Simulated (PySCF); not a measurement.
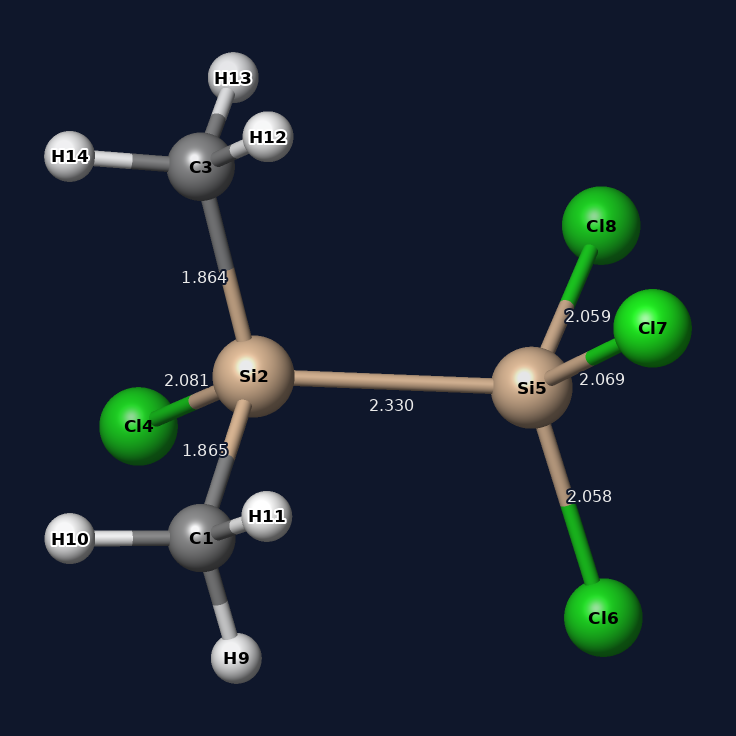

The numbers beside the sticks are distances in Å. Sticks don't show bond order. The geometry was computed by an optimisation with PBE0-D3(BJ)/def2-SVP. No frequency run is at hand to confirm it as a minimum.

Question: Which of the marked bonds are single, double, triple or aromatic?

Answer: C1–Si2 single; Si2–C3 single; Si2–Cl4 single; Si2–Si5 single; Si5–Cl6 single; Si5–Cl7 single; Si5–Cl8 single.

Question: Write the SMILES.

Answer: C[Si](C)(Cl)[Si](Cl)(Cl)Cl

Timing: the PBE0-D3(BJ)/def2-SVP geometry optimisation behind this (14 atoms in its input) took 2.8 min on one thread (processor not recorded).
